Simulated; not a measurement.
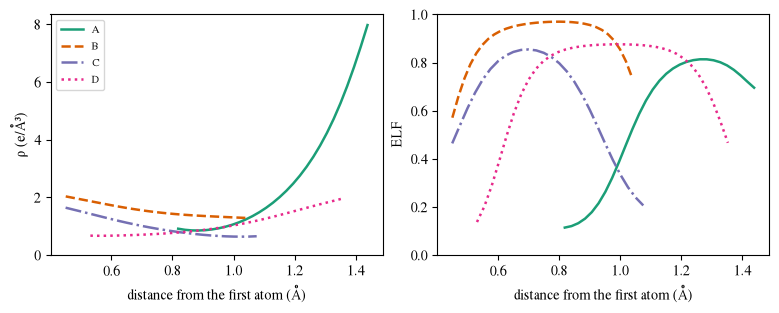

The picture shows: C₃H₉BClFZn. Total electron density and ELF along straight lines between neighbouring atoms. The curves leave out the atomic cores.

A transition-state structure; geometry: PBE0-D4/def2-TZVP.

Computed with RKS PBE0-D4/def2-TZVPP.

Input

```
crystal:
  periodic: [false, false, false]
  atoms:
    - {symbol: B, position_ang: [-0.574360, 0.284402, -0.064483]}
    - {symbol: C, position_ang: [1.321760, -0.799202, 0.419167]}
    - {symbol: C, position_ang: [-0.363679, 0.707776, -1.563868]}
    - {symbol: C, position_ang: [-1.547487, -0.851373, 0.405685]}
    - {symbol: Zn, position_ang: [1.435496, 1.057518, 1.157324]}
    - {symbol: Cl, position_ang: [-0.789823, 1.848070, 1.050272]}
    - {symbol: F, position_ang: [2.603612, 2.158028, 1.904913]}
    - {symbol: H, position_ang: [2.392126, -0.799353, 0.168603]}
    - {symbol: H, position_ang: [0.845292, -1.249239, -0.445705]}
    - {symbol: H, position_ang: [1.160427, -1.454088, 1.277115]}
    - {symbol: H, position_ang: [-1.283885, 1.191802, -1.910689]}
    - {symbol: H, position_ang: [0.444432, 1.425542, -1.724298]}
    - {symbol: H, position_ang: [-0.185589, -0.153769, -2.212810]}
    - {symbol: H, position_ang: [-2.573746, -0.494518, 0.258416]}
    - {symbol: H, position_ang: [-1.450484, -1.106129, 1.462731]}
    - {symbol: H, position_ang: [-1.434191, -1.765667, -0.182373]}
basis:
  gaussian: {orbitals: def2-TZVPP}
hamiltonian: {xc: pbe0, dispersion: d4}
output: {orbitals: {seedname: orbitals}}
```

Launched as:

```sh
dft run in.yaml --threads 4 --pin off --events-out ev --progress --plain --max-ram 66560MiB --backend cuda --devices 0, --max-vram 37GiB
```

Q: Which curve belongs to which contact (B–Cl, C–B, C–Zn and Zn–F)? The first atom named is at distance zero.

A: Curve A: Zn–F (1.77 Å): ρ at the midpoint is about 0.85 e/Å³; the ELF peaks at about 0.80 in the valence shell of F, 0.5 Å from its nucleus, and is about 0.15 at the midpoint. Curve B: C–B (1.57 Å): the density is about 1.4 e/Å³ at the midpoint; the ELF peaks at about 1 between the atoms; a covalent bond. Curve C: C–Zn (2.00 Å): ρ at the midpoint is about 0.64 e/Å³; the ELF peaks at about 0.85 in the valence shell of C, 0.7 Å from its nucleus, and is about 0.35 at the midpoint. Curve D: B–Cl (1.93 Å): the density is about 0.97 e/Å³ at the midpoint, with its minimum of 0.67 e/Å³ about 0.6 Å from B; the ELF peaks at about 0.90 between the atoms; a polar covalent bond.

Run time: the PBE0-D4/def2-TZVPP run behind this (16 atoms in its input) took 4.5 s (wall time) on one NVIDIA H100 GPU, with 4 threads of AMD EPYC 7R13. The host and GPU were shared, so the time is rough. The program was a development build.
